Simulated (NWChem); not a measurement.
GW calculation of GeBNH$_{6}$ (part 1 of 4)

The run: GW calculation of GeBNH$_{6}$, SMILES B[NH][GeH3]. Method and program: G0W0 (M08-HX)/DGauss-DZVP, RKS (NWChem 7.3.0).

The geometry comes from this level: PBE0-D4/def2-TZVP.

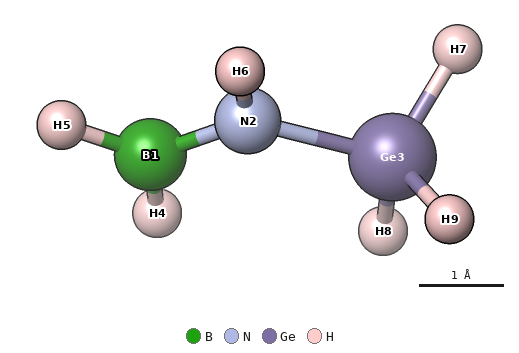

**Figure 1.** The structure as given in the input (ball-and-stick view, seen at a tilt; atoms are numbered from 1 in the order of the input). Sticks mark near contacts.

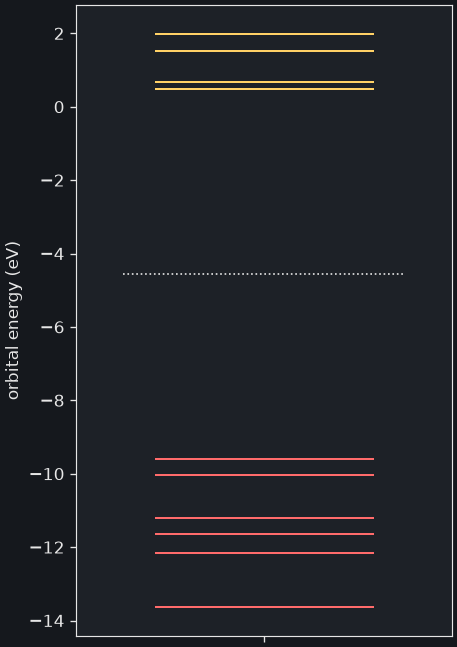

**Figure 2.** Orbital energies near the frontier; the dotted line parts filled from empty levels, and levels within 0.02 eV of each other stand side by side. Highest filled −9.59 eV, lowest empty 0.49 eV, 10.08 eV apart.

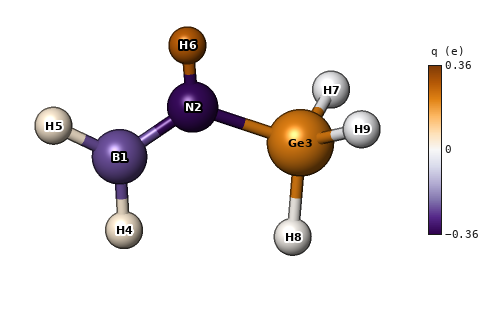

**Figure 3.** Löwdin charges, as the colour of each atom (ball-and-stick view, seen at a tilt; atoms are numbered from 1 in the order of the input). By element: B −0.25, N −0.34, Ge +0.23 and H −0.01 to +0.28 e.

The input that produced these results follows, with the program's output.

### Input
```
start job
memory 2200 mb

geometry noautosym nocenter
  zmatrix
    B
    N 1 r2
    Ge 2 r3 1 a3
    H 1 r4 2 a4 3 d4
    H 1 r5 4 a5 2 d5
    H 2 r6 1 a6 5 d6
    H 3 r7 2 a7 6 d7
    H 3 r8 7 a8 2 d8
    H 3 r9 8 a9 7 d9
  variables
    r2 1.391923
    r3 1.853587
    a3 126.22471
    r4 1.199334
    a4 119.19094
    d4 -0.01862
    r5 1.199186
    a5 121.24037
    d5 179.9922
    r6 1.009785
    a6 117.87217
    d6 -0.01467
    r7 1.538344
    a7 109.09844
    d7 -59.52297
    r8 1.529696
    a8 111.48374
    d8 117.29301
    r9 1.538234
    a9 111.50349
    d9 -122.22673
  end
end

basis "ao basis" spherical bse
  * library DGauss-DZVP
end

basis "ri basis" spherical bse
  * library def2-SVP-RIFIT
end

dft
  xc m08-hx
  grid medium
  direct
  maxiter 200
  mulliken
  print medium
end

gw
  method cdgw
  states alpha occ 5 vir 3
  rpa
end

task dft gw
```

Launched with:
```bash
nwchem job.nw > job.out
```

### The program's output
```
Northwest Computational Chemistry Package (NWChem) 7.3.0
             --------------------------------------------------------

           Job information
           ---------------

    nwchem branch   = 7.3.0
    use scalapack   = T
    input           = job.nw
    prefix          = job.
    data base       = ./job.db
    status          = startup
    nproc           =        1

           Memory information
           ------------------

    heap     =     72089600 doubles =      550.0 Mbytes
    stack    =     72089597 doubles =      550.0 Mbytes
    global   =    144179200 doubles =     1100.0 Mbytes (distinct from heap & stack)
    total    =    288358397 doubles =     2200.0 Mbytes
    verify   = yes
    hardfail = no

           Directory information
           ---------------------

  0 permanent = .
  0 scratch   = .

                                NWChem Input Module
                                -------------------

 Scaling coordinates for geometry "geometry" by  1.889725989
 (inverse scale =  0.529177249)

                             Geometry "geometry" -> ""
                             -------------------------

 Output coordinates in angstroms (scale by  1.889725989 to convert to a.u.)

  No.       Tag          Charge          X              Y              Z
 ---- ---------------- ---------- -------------- -------------- --------------
    1 B                    5.0000     0.00000000     0.00000000     0.00000000
    2 N                    7.0000     0.00000000     0.00000000     1.39192300
    3 Ge                  32.0000     1.49529888     0.00000000     2.48730697
    4 H                    1.0000     1.04701758     0.00034026    -0.58494112
    5 H                    1.0000    -1.04300966    -0.00019938    -0.59175829
    6 H                    1.0000    -0.89264268     0.00005792     1.86399798
    7 H                    1.0000     1.46568359     1.25286732     3.37946652
    8 H                    1.0000     2.71190414     0.00118059     1.56003133
    9 H                    1.0000     1.46665794    -1.25358402     3.37830116

      Atomic Mass
      -----------

      B                 11.009310
      N                 14.003070
      Ge                73.921900
      H                  1.007825

 Effective nuclear repulsion energy (a.u.)     177.5344901334

            Nuclear Dipole moment (a.u.)
            ----------------------------
        X                 Y               Z
 ---------------- ---------------- ----------------
    99.4093662053     0.0012523034   185.8401542466

                                Z-matrix (user)
                                --------

 Units are Angstrom for bonds and degrees for angles

      Type          Name      I     J     K     L     M      Value
      ----------- --------  ----- ----- ----- ----- ----- ----------
    1 Stretch      r2          2     1                       1.39192
    2 Stretch      r3          3     2                       1.85359
    3 Bend         a3          3     2     1               126.22471
    4 Stretch      r4          4     1                       1.19933
    5 Bend         a4          4     1     2               119.19094
    6 Torsion      d4          4     1     2     3          -0.01862
    7 Stretch      r5          5     1                       1.19919
    8 Bend         a5          5     1     4               121.24037
    9 Torsion      d5          5     1     4     2         179.99220
   10 Stretch      r6          6     2                       1.00979
   11 Bend         a6          6     2     1               117.87217
   12 Torsion      d6          6     2     1     5          -0.01467
   13 Stretch      r7          7     3                       1.53834
   14 Bend         a7          7     3     2               109.09844
   15 Torsion      d7          7     3     2     6         -59.52297
   16 Stretch      r8          8     3                       1.52970
   17 Bend         a8          8     3     7               111.48374
   18 Torsion      d8          8     3     7     2         117.29301
   19 Stretch      r9          9     3                       1.53823
   20 Bend         a9          9     3     8               111.50349
   21 Torsion      d9          9     3     8     7        -122.22673

            XYZ format geometry
            -------------------
     9
 geometry
 B                     0.00000000     0.00000000     0.00000000
 N                     0.00000000     0.00000000     1.39192300
 Ge                    1.49529888     0.00000000     2.48730697
 H                     1.04701758     0.00034026    -0.58494112
 H                    -1.04300966    -0.00019938    -0.59175829
 H                    -0.89264268     0.00005792     1.86399798
 H                     1.46568359     1.25286732     3.37946652
 H                     2.71190414     0.00118059     1.56003133
 H                     1.46665794    -1.25358402     3.37830116

 ==============================================================================
                                internuclear distances
 ------------------------------------------------------------------------------
       center one      |      center two      | atomic units |  angstroms
 ------------------------------------------------------------------------------
    2 N                |   1 B                |     2.63035  |     1.39192
    3 Ge               |   2 N                |     3.50277  |     1.85359
    4 H                |   1 B                |     2.26641  |     1.19933
    5 H                |   1 B                |     2.26613  |     1.19919
    6 H                |   2 N                |     1.90822  |     1.00979
    7 H                |   3 Ge               |     2.90705  |     1.53834
    8 H                |   3 Ge               |     2.89071  |     1.52970
    9 H                |   3 Ge               |     2.90684  |     1.53823
 ------------------------------------------------------------------------------
                         number of included internuclear distances:          8
 ==============================================================================

 ==============================================================================
                                 internuclear angles
 ------------------------------------------------------------------------------
        center 1       |       center 2       |       center 3       |  degrees
 ------------------------------------------------------------------------------
    2 N                |   1 B                |   4 H                |   119.19
    2 N                |   1 B                |   5 H                |   119.57
    4 H                |   1 B                |   5 H                |   121.24
    1 B                |   2 N                |   3 Ge               |   126.22
    1 B                |   2 N                |   6 H                |   117.87
    3 Ge               |   2 N                |   6 H                |   115.90
    2 N                |   3 Ge               |   7 H                |   109.10
    2 N                |   3 Ge               |   8 H                |   106.46
    2 N                |   3 Ge               |   9 H                |   109.10
    7 H                |   3 Ge               |   8 H                |   111.48
    7 H                |   3 Ge               |   9 H                |   109.11
    8 H                |   3 Ge               |   9 H                |   111.50
 ------------------------------------------------------------------------------
                            number of included internuclear angles:         12
 ==============================================================================

 Summary of "ao basis" -> "" (spherical)
 ------------------------------------------------------------------------------
       Tag                 Description            Shells   Functions and Types
 ---------------- ------------------------------  ------  ---------------------
 *                        DGauss-DZVP                 on all atoms

 Summary of "ri basis" -> "" (spherical)
 ------------------------------------------------------------------------------
       Tag                 Description            Shells   Functions and Types
 ---------------- ------------------------------  ------  ---------------------
 *                       def2-SVP-RIFIT               on all atoms

                                 NWChem GW Module
                                 ----------------

                                 NWChem DFT Module
                                 -----------------

                      Basis "ao basis" -> "ao basis" (spherical)
                      -----
  [basis functions not shown]

 Summary of "ao basis" -> "ao basis" (spherical)
 ------------------------------------------------------------------------------
       Tag                 Description            Shells   Functions and Types
 ---------------- ------------------------------  ------  ---------------------
 B                        DGauss-DZVP                6       14   3s2p1d
 N                        DGauss-DZVP                6       14   3s2p1d
 Ge                       DGauss-DZVP               11       27   5s4p2d
 H                        DGauss-DZVP                2        2   2s

 Summary of "ao basis" -> "ao basis" (spherical)
 ------------------------------------------------------------------------------
       Tag                 Description            Shells   Functions and Types
 ---------------- ------------------------------  ------  ---------------------
 B                        DGauss-DZVP                6       14   3s2p1d
 N                        DGauss-DZVP                6       14   3s2p1d
 Ge                       DGauss-DZVP               11       27   5s4p2d
 H                        DGauss-DZVP                2        2   2s

  Caching 1-el integrals

            General Information
            -------------------
          SCF calculation type: DFT
          Wavefunction type:  closed shell.
          No. of atoms     :     9
          No. of electrons :    50
           Alpha electrons :    25
            Beta electrons :    25
          Charge           :     0
          Spin multiplicity:     1
          Use of symmetry is: off; symmetry adaption is: off
          Maximum number of iterations: 200
          This is a Direct SCF calculation.
          AO basis - number of functions:    67
                     number of shells:    35
          Convergence on energy requested:  1.00D-06
          Convergence on density requested:  1.00D-05
          Convergence on gradient requested:  5.00D-04

              XC Information
              --------------
                       M08-HX Method XC Functional
                     Hartree-Fock (Exact) Exchange  0.522
                        M08-HX gradient correction  1.000
                      M08-HX Correlation Potential  1.000

             Grid Information
             ----------------
          Grid used for XC integration:  medium
          Radial quadrature: Mura-Knowles
          Angular quadrature: Lebedev.
          Tag              B.-S. Rad. Rad. Pts. Rad. Cut. Ang. Pts.
          ---              ---------- --------- --------- ---------
          B                   0.85       49          11.0       434
          N                   0.65       49           8.0       434
          Ge                  1.25      112          11.0       590
          H                   0.35       45          12.0       434
          Grid pruning is: on
          Number of quadrature shells:   480
          Spatial weights used:  Erf1

          Convergence Information
          -----------------------
          Convergence aids based upon iterative change in
          total energy or number of iterations.
          Levelshifting, if invoked, occurs when the
          HOMO/LUMO gap drops below (HL_TOL):  1.00D-02
          DIIS, if invoked, will attempt to extrapolate
          using up to (NFOCK): 10 stored Fock matrices.

                    Damping( 0%)  Levelshifting(0.5)       DIIS
                  --------------- ------------------- ---------------
          dE  on:    start            ASAP                start
          dE off:    2 iters        200 iters           200 iters

      Screening Tolerance Information
      -------------------------------
          Density screening/tol_rho:  1.00D-10
          AO Gaussian exp screening on grid/accAOfunc:  14
          CD Gaussian exp screening on grid/accCDfunc:  20
          XC Gaussian exp screening on grid/accXCfunc:  20
          Schwarz screening/accCoul:  1.00D-08

      Superposition of Atomic Density Guess
      -------------------------------------

 Sum of atomic energies:       -2156.62195689

      Non-variational initial energy
      ------------------------------

 Total energy =   -2157.982408
 1-e energy   =   -3353.866069
 2-e energy   =    1018.349171
 HOMO         =      -0.360968
 LUMO         =       0.014668

   Time after variat. SCF:      0.4

     ---------------------------------------------
      Total Density - Mulliken Population Analysis
     ---------------------------------------------

    Atom       Charge   Shell Charges
 -----------   ------   -------------------------------------------------------
    1 B    5     5.12   2.00  0.79  0.39  1.62  0.20  0.11
    2 N    7     7.83   2.00  0.90  0.63  3.16  1.11  0.02
    3 Ge  32    31.73   2.00  2.00  2.00  0.78  0.50  6.00  6.01  1.90  0.33  9.93  0.27
    4 H    1     0.94   0.54  0.40
    5 H    1     0.94   0.54  0.40
    6 H    1     0.55   0.45  0.11
    7 H    1     0.97   0.50  0.47
    8 H    1     0.95   0.50  0.45
    9 H    1     0.97   0.50  0.47
   Time prior to 1st pass:      0.4

 Grid_pts file          = ./job.gridpts.0
 Record size in doubles =  12289        No. of grid_pts per rec  =   3070
 Max. records in memory =    103        Max. recs in file   = *********

           Memory utilization after 1st SCF pass:
           Heap Space remaining (MW):       37.26            37259984
          Stack Space remaining (MW):       72.09            72089012

   convergence    iter        energy       DeltaE   RMS-Dens  Diis-err    time
 ---------------- ----- ----------------- --------- --------- ---------  ------
 d= 0,ls=0.0,diis     1  -2159.7393406767 -2.34D+03  8.91D-03  3.42D-01     1.5
 d= 0,ls=0.0,diis     2  -2159.7552392641 -1.59D-02  4.40D-03  2.29D-01     2.5
 d= 0,ls=0.0,diis     3  -2159.7782225100 -2.30D-02  1.19D-03  2.38D-02     3.5
 d= 0,ls=0.0,diis     4  -2159.7809217646 -2.70D-03  2.09D-04  1.57D-04     4.6
 d= 0,ls=0.0,diis     5  -2159.7809452232 -2.35D-05  5.61D-05  1.37D-05     5.6
  Resetting Diis
 d= 0,ls=0.0,diis     6  -2159.7809476252 -2.40D-06  9.23D-06  3.62D-07     6.6
 d= 0,ls=0.0,diis     7  -2159.7809476858 -6.07D-08  2.02D-06  1.11D-08     7.6

         Total DFT energy =    -2159.780947685847
      One electron energy =    -3355.795124303706
           Coulomb energy =     1110.535315578648
    Exchange-Corr. energy =      -92.055629094232
 Nuclear repulsion energy =      177.534490133442

 Numeric. integr. density =       49.999988993713

     Total iterative time =      7.2s

                       DFT Final Molecular Orbital Analysis
                       ------------------------------------

 Vector    1  Occ=2.000000D+00  E=-4.010517D+02
              MO Center=  1.5D+00, -3.8D-11,  2.5D+00, r^2= 8.6D-04
   Bfn.  Coefficient  Atom+Function         Bfn.  Coefficient  Atom+Function
  ----- ------------  ---------------      ----- ------------  ---------------
    29      0.995076  3 Ge s
```

The NWChem run behind this (9 atoms in its input) took 11 s of wall time on one thread of Intel Xeon 6975P-C (Granite Rapids). The host was shared with other jobs, which can slow a run.
